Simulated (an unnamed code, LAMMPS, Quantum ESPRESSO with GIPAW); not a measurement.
# Si11B4O28: from melt to NMR spectrum, part 2 of 3

LAMMPS, the unnamed code and Quantum ESPRESSO with GIPAW; PBE.

So far: Melt and quench; DFT relaxation.

**2. DFT relaxation (continued)**

Level of this step: DFT, PBE, plane waves, PAW, scalar-relativistic, relaxation; PAW set soft_1 (unnamed code).

Step by step:

| step | energy less that of the first step (eV) | largest force component (eV/Å) | pressure (GPa) | volume (Å³) |
| --- | --- | --- | --- | --- |
| 1 | 0.0000 | 2.0997 | -3.56 | 629.51 |
| 2 | -1.1993 | 1.0669 | -1.78 | 626.13 |
| 3 | -1.8627 | 0.7452 | 0.26 | 616.95 |
| 4 | -2.2138 | 0.2233 | -0.11 | 614.65 |
| 5 | -2.3080 | 0.4094 | -0.11 | 614.46 |
| 6 | -2.3931 | 0.2649 | 0.11 | 612.90 |
| 7 | -2.4207 | 0.1988 | -0.06 | 614.19 |
| 8 | -2.4361 | 0.0602 | 0.01 | 613.64 |
| 9 | -2.4369 | 0.0240 | -0.01 | 614.16 |
| 10* | -2.4742 | 0.0241 | 0.06 | 614.16 |
| 11 | -2.4798 | 0.0280 | 0.01 | 613.59 |
| 12* | -2.4785 | 0.0279 | 0.01 | 613.59 |

Relaxation steps marked * repeat the geometry before them on a plane-wave basis chosen anew for their cell, so energy and pressure can jump there.

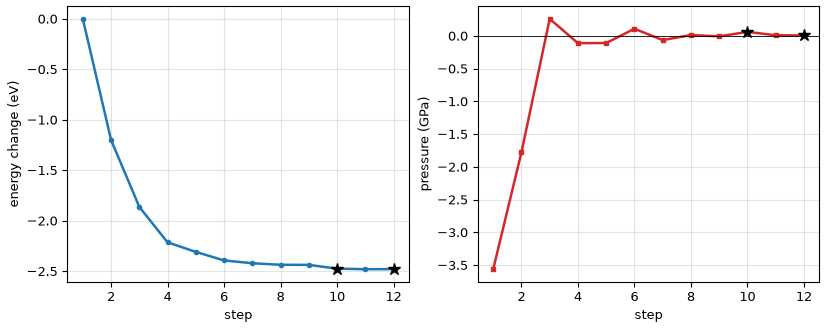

Energy and pressure along the relaxation. Stars mark steps on a basis chosen anew.

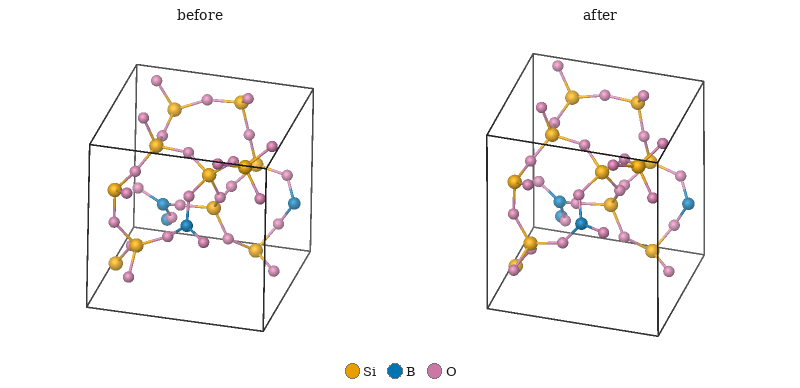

The structure before and after the relaxation, drawn at the same scale.

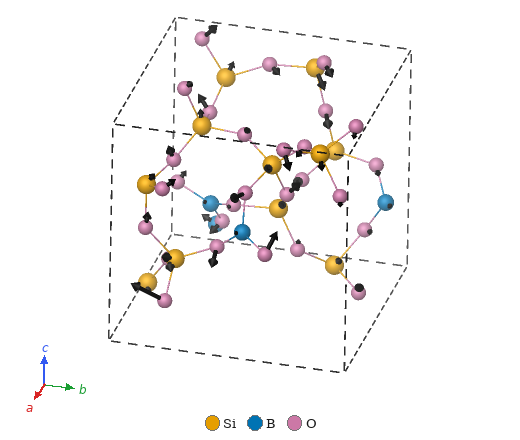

Displacements in the relaxation, exaggerated, measured against the changing cell; the longest in the cell stands for 0.81 Å.

| cell as run | before | after | change |
| --- | --- | --- | --- |
| a (Å) | 8.570 | 8.267 | -3.5 % |
| b (Å) | 8.570 | 8.277 | -3.4 % |
| c (Å) | 8.570 | 8.995 | +5.0 % |
| α (°) | 90.00 | 93.25 | +3.6 % |
| β (°) | 90.00 | 93.09 | +3.4 % |
| γ (°) | 90.00 | 90.44 | +0.5 % |
| volume (Å³/atom) | 14.64 | 14.27 | -2.5 % |

The atoms that moved most (Å, as changes of fractional coordinates times the final cell):

| atom | dx | dy | dz | length |
| --- | --- | --- | --- | --- |
| O30 | 0.341 | -0.582 | 0.451 | 0.811 |
| O43 | -0.299 | -0.340 | -0.335 | 0.563 |
| O25 | 0.455 | 0.027 | -0.186 | 0.492 |
| O18 | 0.422 | 0.171 | -0.122 | 0.472 |
| O26 | -0.336 | -0.186 | -0.255 | 0.461 |
| O42 | -0.240 | 0.150 | 0.353 | 0.452 |
| Si5 | 0.264 | 0.226 | -0.240 | 0.422 |
| O27 | -0.374 | 0.164 | 0.102 | 0.421 |

**3. Field gradients**

Nuclei with spin above ½ feel the field gradient, which sets the width and offset of their lines. It is a ground-state property, so one SCF run gives it.

This step: DFT, PBE, plane waves, PAW, scalar-relativistic, field gradients; PAW set soft_1, on the relaxed atoms.

File input.yaml:

```yaml
crystal:
  lattice:
    - [8.26342892, -0.03549072, -0.23272854]
    - [-0.03549072, 8.27334269, -0.24527329]
    - [-0.23272854, -0.24527329, 8.98914199]
  atoms:
    - { symbol: Si, position: [0.76223078, 0.09738163, 0.63437487] }
    - { symbol: Si, position: [0.56664276, 0.04897272, 0.04981726] }
[... 35 atom lines left out ...]
    - { symbol: O, position: [0.39208497, 0.63677857, 0.22853018] }
    - { symbol: O, position: [0.07658739, 0.44064496, 0.86652813] }
    - { symbol: O, position: [0.20966695, 0.24328887, 0.17426627] }
    - { symbol: O, position: [0.80278476, 0.91772772, 0.69201422] }
    - { symbol: O, position: [0.87093132, 0.64718005, 0.48065472] }
    - { symbol: O, position: [0.70607663, 0.45756471, 0.59066509] }
  symmetry: { detect: false }
kpoints:
  mp_grid: { grid: [2, 2, 2] }
scf:
  occupations: { method: fixed }
hamiltonian:
  xc: pbe
  pseudopotentials: { kind: paw, frozen_core: stored, paw: { folder: soft_1 } }
output:
  forces: true
  stress: true
  efg: { quadrupole_moments_barn: { B: 0.04059, O: -0.02558 } }
  write_density: true
  write_potential: true
  elf: true
  volumetric_format: npy
```

Launch:

```console
$ dft run input.yaml --threads 6 --pin off --max-ram 15360MiB --backend cpu --events-out ev --progress --plain --runs-dir out
```

Numbers of over 12 decimals in the logs are rounded to 6 here.

Log:

```text
[... set-up, SCF cycles and energies left out ...]
--- PAW observables at the nuclei: V_zz in 10²¹ V/m², potentials from the cell's mean, atoms counted from 1 ---
  atom   1  Si V_zz =    +1.667141   η = 0.5843   by run symmetry: not_imposed
            electrostatic potential = -1352.418005 V   contact ρ = none
  atom   2  Si V_zz =    +0.863495   η = 0.5334   by run symmetry: not_imposed
            electrostatic potential = -1352.713103 V   contact ρ = none
  atom   3  Si V_zz =    -0.717049   η = 0.7383   by run symmetry: not_imposed
            electrostatic potential = -1352.769115 V   contact ρ = none
  atom   4  Si V_zz =    -0.864613   η = 0.5192   by run symmetry: not_imposed
            electrostatic potential = -1352.420255 V   contact ρ = none
  atom   5  Si V_zz =    +1.142745   η = 0.2319   by run symmetry: not_imposed
            electrostatic potential = -1352.572828 V   contact ρ = none
  atom   6  Si V_zz =    -1.055170   η = 0.9954   by run symmetry: not_imposed
            electrostatic potential = -1352.748961 V   contact ρ = none
  atom   7  Si V_zz =    +3.137797   η = 0.0195   by run symmetry: not_imposed
            electrostatic potential = -1352.369626 V   contact ρ = none
  atom   8  Si V_zz =    -0.766445   η = 0.6363   by run symmetry: not_imposed
            electrostatic potential = -1352.800175 V   contact ρ = none
  atom   9  Si V_zz =    +1.493819   η = 0.8606   by run symmetry: not_imposed
            electrostatic potential = -1352.599683 V   contact ρ = none
  atom  10  Si V_zz =    +1.051528   η = 0.1099   by run symmetry: not_imposed
            electrostatic potential = -1352.557855 V   contact ρ = none
  atom  11  Si V_zz =    +1.241188   η = 0.4568   by run symmetry: not_imposed
            electrostatic potential = -1352.712319 V   contact ρ = none
  atom  12  B  V_zz =    +2.564824   η = 0.1117   by run symmetry: not_imposed   C_q = +2.5173 MHz
            electrostatic potential = -318.032555 V   contact ρ = none
  atom  13  B  V_zz =    +2.541362   η = 0.0999   by run symmetry: not_imposed   C_q = +2.4942 MHz
            electrostatic potential = -318.173548 V   contact ρ = none
  atom  14  B  V_zz =    +2.654039   η = 0.0333   by run symmetry: not_imposed   C_q = +2.6048 MHz
            electrostatic potential = -317.991426 V   contact ρ = none
  atom  15  B  V_zz =    +2.629352   η = 0.1521   by run symmetry: not_imposed   C_q = +2.5806 MHz
            electrostatic potential = -318.024666 V   contact ρ = none
  atom  16  O  V_zz =    +9.728133   η = 0.5136   by run symmetry: not_imposed   C_q = -6.0171 MHz
            electrostatic potential = -617.301263 V   contact ρ = none
  atom  17  O  V_zz =   +10.158252   η = 0.1757   by run symmetry: not_imposed   C_q = -6.2831 MHz
            electrostatic potential = -617.454647 V   contact ρ = none
  atom  18  O  V_zz =   +10.399326   η = 0.1775   by run symmetry: not_imposed   C_q = -6.4322 MHz
            electrostatic potential = -617.351353 V   contact ρ = none
  atom  19  O  V_zz =    +9.339190   η = 0.3166   by run symmetry: not_imposed   C_q = -5.7765 MHz
            electrostatic potential = -617.306808 V   contact ρ = none
  atom  20  O  V_zz =   +11.041133   η = 0.1004   by run symmetry: not_imposed   C_q = -6.8292 MHz
            electrostatic potential = -617.263793 V   contact ρ = none
  atom  21  O  V_zz =    +9.963731   η = 0.1105   by run symmetry: not_imposed   C_q = -6.1628 MHz
            electrostatic potential = -617.325822 V   contact ρ = none
  atom  22  O  V_zz =   +11.274042   η = 0.0239   by run symmetry: not_imposed   C_q = -6.9732 MHz
            electrostatic potential = -617.371784 V   contact ρ = none
  atom  23  O  V_zz =   +10.409424   η = 0.2490   by run symmetry: not_imposed   C_q = -6.4385 MHz
            electrostatic potential = -617.372823 V   contact ρ = none
  atom  24  O  V_zz =   +11.794425   η = 0.2375   by run symmetry: not_imposed   C_q = -7.2951 MHz
            electrostatic potential = -617.229893 V   contact ρ = none
  atom  25  O  V_zz =   +10.209931   η = 0.4778   by run symmetry: not_imposed   C_q = -6.3151 MHz
[...]
atom  26  O  V_zz =    +8.728316   η = 0.3804   by run symmetry: not_imposed   C_q = -5.3987 MHz
[...]
atom  27  O  V_zz =   +10.369139   η = 0.5560   by run symmetry: not_imposed   C_q = -6.4135 MHz
[...]
atom  28  O  V_zz =   +11.349649   η = 0.2602   by run symmetry: not_imposed   C_q = -7.0200 MHz
[...]
atom  29  O  V_zz =   +10.111746   η = 0.1805   by run symmetry: not_imposed   C_q = -6.2543 MHz
[...]
atom  30  O  V_zz =   +11.166846   η = 0.6417   by run symmetry: not_imposed   C_q = -6.9069 MHz
[...]
atom  31  O  V_zz =   +10.982459   η = 0.0592   by run symmetry: not_imposed   C_q = -6.7929 MHz
[...]
atom  32  O  V_zz =   +10.093505   η = 0.5042   by run symmetry: not_imposed   C_q = -6.2431 MHz
[...]
atom  33  O  V_zz =   +10.201442   η = 0.7582   by run symmetry: not_imposed   C_q = -6.3098 MHz
[...]
atom  34  O  V_zz =    +9.753826   η = 0.5580   by run symmetry: not_imposed   C_q = -6.0330 MHz
[...]
atom  35  O  V_zz =   +10.013010   η = 0.2019   by run symmetry: not_imposed   C_q = -6.1933 MHz
[...]
atom  36  O  V_zz =    +9.751847   η = 0.3315   by run symmetry: not_imposed   C_q = -6.0317 MHz
            electrostatic potential = -617.346777 V   contact ρ = none
  atom  37  O  V_zz =   +10.187233   η = 0.2030   by run symmetry: not_imposed   C_q = -6.3010 MHz
            electrostatic potential = -617.371513 V   contact ρ = none
  atom  38  O  V_zz =    +9.939563   η = 0.2077   by run symmetry: not_imposed   C_q = -6.1478 MHz
            electrostatic potential = -617.226210 V   contact ρ = none
  atom  39  O  V_zz =   +10.915749   η = 0.0855   by run symmetry: not_imposed   C_q = -6.7516 MHz
            electrostatic potential = -617.367210 V   contact ρ = none
  atom  40  O  V_zz =    +9.375419   η = 0.2544   by run symmetry: not_imposed   C_q = -5.7989 MHz
            electrostatic potential = -617.231539 V   contact ρ = none
  atom  41  O  V_zz =    +9.514708   η = 0.3756   by run symmetry: not_imposed   C_q = -5.8851 MHz
            electrostatic potential = -617.513796 V   contact ρ = none
  atom  42  O  V_zz =   +10.273255   η = 0.8950   by run symmetry: not_imposed   C_q = -6.3542 MHz
            electrostatic potential = -617.328867 V   contact ρ = none
  atom  43  O  V_zz =    +9.742615   η = 0.6108   by run symmetry: not_imposed   C_q = -6.0260 MHz
            electrostatic potential = -617.314368 V   contact ρ = none
--- Band table (eV; the first three rows and the last of 8) ---
[...]
```

It took 17 s on 6 threads of Intel Xeon at 2.30GHz, shared host; peak memory 3 GiB.

The largest coupling is 7.3 MHz, on O24 (bridging Si-O-Si).

**4. Ground state in pw.x**

The magnetic response is built on the occupied wave functions of its own program, converged tightly since errors pass straight into the currents. One k-point at (¼, ¼, ¼) stands for the zone, which converges faster than Γ at the same cost.

A patched development version of Quantum ESPRESSO. The PAW files were made with ld1.x from the pslibrary 1.0.0 recipes, with GIPAW reconstruction switched on.

File scf.in:

```
&control
  calculation = 'scf'
  prefix = 'x'
  outdir = './tmp/'
  pseudo_dir = './'
/
&system
  ibrav = 0
  nat = 43
  ntyp = 3
  ecutwfc = 50
  ecutrho = 330
  nbnd = 112
  nosym = .true.
/
&electrons
  conv_thr = 1.0d-09
  mixing_beta = 0.7
  electron_maxstep = 100
/
ATOMIC_SPECIES
  Si 28.085 Si.pbe-n-kjpaw_psl.1.0.0-gipaw.UPF
  B 10.810 B.pbe-n-kjpaw_psl.1.0.0-gipaw.UPF
  O 15.999 O.pbe-n-kjpaw_psl.1.0.0-gipaw.UPF
CELL_PARAMETERS angstrom
  8.26342892 -0.03549072 -0.23272854
  -0.03549072 8.27334269 -0.24527329
  -0.23272854 -0.24527329 8.98914199
ATOMIC_POSITIONS crystal
  Si 0.76223078 0.09738163 0.63437487
  Si 0.56664276 0.04897272 0.04981726
  Si 0.75807418 0.82094162 0.83753289
  Si 0.07013435 0.24812605 0.81915494
  Si 0.08215148 0.63544544 0.85698629
  Si 0.05953626 0.70079372 0.51572559
  Si 0.43647811 0.22958357 0.77461146
  Si 0.34896675 0.54843892 0.37981992
  Si 0.79060951 0.19641090 0.30830831
  Si 0.30797619 0.77955497 0.13156608
  Si 0.55525986 0.55336748 0.66612378
  B 0.06253335 0.17902094 0.12034667
  B 0.28117757 0.22982346 0.31478894
  B 0.79649735 0.49739694 0.47350833
  B 0.17340744 0.95484983 0.36818132
  O 0.09651444 0.88921972 0.48210279
  O 0.47978814 0.17891213 0.94401387
  O 0.12045646 0.68089604 0.68882436
  O 0.45433965 0.62900653 0.52488004
  O 0.22336363 0.70694335 0.97549063
  O 0.45419634 0.42381453 0.75498234
  O 0.91064434 0.21513946 0.70615512
  O 0.77403364 0.09287332 0.45442191
  O 0.57340412 0.13991209 0.67305192
  O 0.81084798 0.39085277 0.35291695
  O 0.15846362 0.57540792 0.40859176
  O 0.03324568 0.15377900 0.96977934
  O 0.24030406 0.18995099 0.74503169
  O 0.90946593 0.71474322 0.89886869
  O 0.94974753 0.14130523 0.22012073
  O 0.44261128 0.91249068 0.09834629
  O 0.25522150 0.10008483 0.39909759
  O 0.17317784 0.87148345 0.23113931
  O 0.38141746 0.35369488 0.37375279
  O 0.63312934 0.15749362 0.19672611
  O 0.60628703 0.69885172 0.78860822
  O 0.71106404 0.95214146 0.96875030
  O 0.39208497 0.63677857 0.22853018
  O 0.07658739 0.44064496 0.86652813
  O 0.20966695 0.24328887 0.17426627
  O 0.80278476 0.91772772 0.69201422
  O 0.87093132 0.64718005 0.48065472
  O 0.70607663 0.45756471 0.59066509
K_POINTS crystal
  1
  0.25 0.25 0.25 1
```

Launch:

```console
$ mpirun -np 6 pw.x -in scf.in > scf.out
```

Log:

```text
bravais-lattice index     =            0
     lattice parameter (alat)  =      15.6220  a.u.
     unit-cell volume          =    4140.7287 (a.u.)^3
     number of atoms/cell      =           43
     number of atomic types    =            3
     number of electrons       =       224.00
     number of Kohn-Sham states=          112
     kinetic-energy cutoff     =      50.0000  Ry
     charge density cutoff     =     330.0000  Ry
     scf convergence threshold =      1.0E-09
     mixing beta               =       0.7000
     number of iterations used =            8  plain     mixing
     Exchange-correlation= SLA-PW-PBX-PBC
                           (   1   4   3   4   0   0   0)
[...]
Si                4.00    28.08500     Si( 1.00)
     B                 3.00    10.81000     B ( 1.00)
     O                 6.00    15.99900     O ( 1.00)

     No symmetry found
[...]
number of k points=     1
[...]
Dense  grid:   419223 G-vectors     FFT dimensions: (  96,  96, 100)

     Smooth grid:   197777 G-vectors     FFT dimensions: (  72,  72,  80)

     Check: negative core charge=   -0.000003

     Initial potential from superposition of free atoms

     starting charge     223.9927, renormalised to     224.0000
     Starting wfcs are  172 randomized atomic wfcs

     Self-consistent Calculation

     iteration #  1     ecut=    50.00 Ry     beta= 0.70
     Davidson diagonalization with overlap
     ethr =  1.00E-02,  avg # of iterations =  2.0

     negative rho (up, down):  6.462E-05 0.000E+00

     total energy              =   -1721.98171454 Ry
     estimated scf accuracy    <      12.80666770 Ry

     iteration #  2     ecut=    50.00 Ry     beta= 0.70
     Davidson diagonalization with overlap
     ethr =  5.72E-03,  avg # of iterations =  9.0

     negative rho (up, down):  5.051E-04 0.000E+00

     total energy              =   -1729.79353787 Ry
     estimated scf accuracy    <       3.75591698 Ry

     iteration #  3     ecut=    50.00 Ry     beta= 0.70
     Davidson diagonalization with overlap
     ethr =  1.68E-03,  avg # of iterations =  5.0

     negative rho (up, down):  1.083E-04 0.000E+00

     total energy              =   -1729.92354779 Ry
     estimated scf accuracy    <       1.37810520 Ry

     iteration #  4     ecut=    50.00 Ry     beta= 0.70
     Davidson diagonalization with overlap
     ethr =  6.15E-04,  avg # of iterations =  6.0

     negative rho (up, down):  1.393E-04 0.000E+00

     total energy              =   -1730.59837260 Ry
     estimated scf accuracy    <       0.04454606 Ry

     iteration #  5     ecut=    50.00 Ry     beta= 0.70
     Davidson diagonalization with overlap
     ethr =  1.99E-05,  avg # of iterations = 10.0

     negative rho (up, down):  2.078E-04 0.000E+00

     total energy              =   -1730.75448102 Ry
     estimated scf accuracy    <       0.03251596 Ry

     iteration #  6     ecut=    50.00 Ry     beta= 0.70
     Davidson diagonalization with overlap
     ethr =  1.45E-05,  avg # of iterations =  2.0

     negative rho (up, down):  3.337E-04 0.000E+00

     total energy              =   -1730.74898989 Ry
     estimated scf accuracy    <       0.01447827 Ry

[...]
total energy              =   -1730.75649947 Ry
[...]
iteration # 29     ecut=    50.00 Ry     beta= 0.70
     Davidson diagonalization with overlap
     ethr =  7.51E-13,  avg # of iterations =  2.0

     negative rho (up, down):  3.094E-04 0.000E+00

     total energy              =   -1730.75649947 Ry
     estimated scf accuracy    <          2.2E-09 Ry

     iteration # 30     ecut=    50.00 Ry     beta= 0.70
     Davidson diagonalization with overlap
     ethr =  7.51E-13,  avg # of iterations =  2.0

     negative rho (up, down):  3.094E-04 0.000E+00

     total energy              =   -1730.75649947 Ry
     estimated scf accuracy    <          1.4E-09 Ry

     iteration # 31     ecut=    50.00 Ry     beta= 0.70
     Davidson diagonalization with overlap
     ethr =  6.15E-13,  avg # of iterations =  3.0

     negative rho (up, down):  3.094E-04 0.000E+00

     End of self-consistent calculation
     [one-electron energies left out]

!    total energy              =   -1730.75649947 Ry
     total all-electron energy =    -10798.231237 Ry
     estimated scf accuracy    <          1.1E-10 Ry

     The total energy is the sum of the following terms:
     one-electron contribution =    -730.41937260 Ry
     hartree contribution      =     478.42061357 Ry
     xc contribution           =    -293.16553844 Ry
     ewald contribution        =    -505.49451207 Ry
     one-center paw contrib.   =    -680.09768991 Ry

     convergence has been achieved in  31 iterations
[...]
JOB DONE.
```

(Continued in part 3 of 3.)

[Banner, clock, file and message-heading lines were taken out of the pw.x and gipaw.x logs.]

[Logs are printed without paths, hosts, clocks, repeated set-up lines and the standing remarks that a program may print on its own settings, such as how far it seeks lower states.]

[Hosts, paths, dates, database ids (printed as entryN), source tags and the programs' standing remarks are cut or masked in the printed files.]

[Where a shifted k mesh is named, it is that of the shielding runs; field gradients and relaxations by the unnamed code can have run on the unshifted mesh.]

[This study's Quantum ESPRESSO runs used a patched development version (8.0dev).]
